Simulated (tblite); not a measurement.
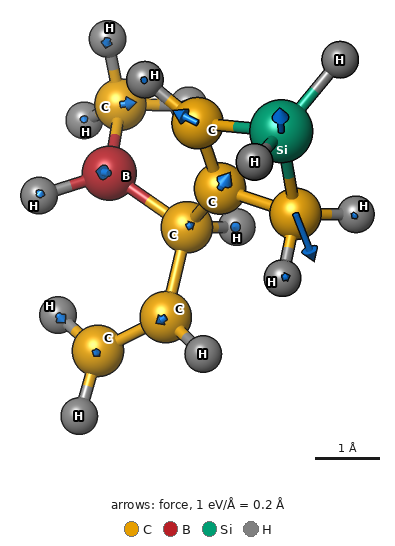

Starting geometry of C7H13BSi with the computed forces as blue arrows. Style: ball-and-stick. Shown from a free direction.

Level of theory: GFN2-xTB geometry optimisation, gas phase (tblite 0.8.0). 

Is this structure relaxed? If not, where do the atoms go?

Answer. It isn't relaxed: the largest force vector, on a C atom, is 4.62 eV/Å. The final displacements have little in common with the starting forces (cosine between the two patterns 0.05). The energy falls by 1.008 eV in 285 geometry steps. The atom that moves furthest after the best rigid fit is an H atom (2.49 Å). Largest moves by element: H 2.49 Å, C 0.99 Å, B 0.31 Å, Si 0.23 Å. Among the contacts that change: C–Si 1.804 → 1.926 Å, C–Si 1.834 → 1.879 Å, C–H 1.128 → 1.093 Å, C–H 1.107 → 1.078 Å. Bond angles that change, for instance: B–C–C 107.9° → 94.4°, C–C–C 95.4° → 104.9°, B–C–H 106.9° → 114.8°. Among other motions, torsion angles change about C–C by about 90°, C–C by about 75°. The run took 4.6 s on 1 thread of Arm Neoverse N1, on a shared host.
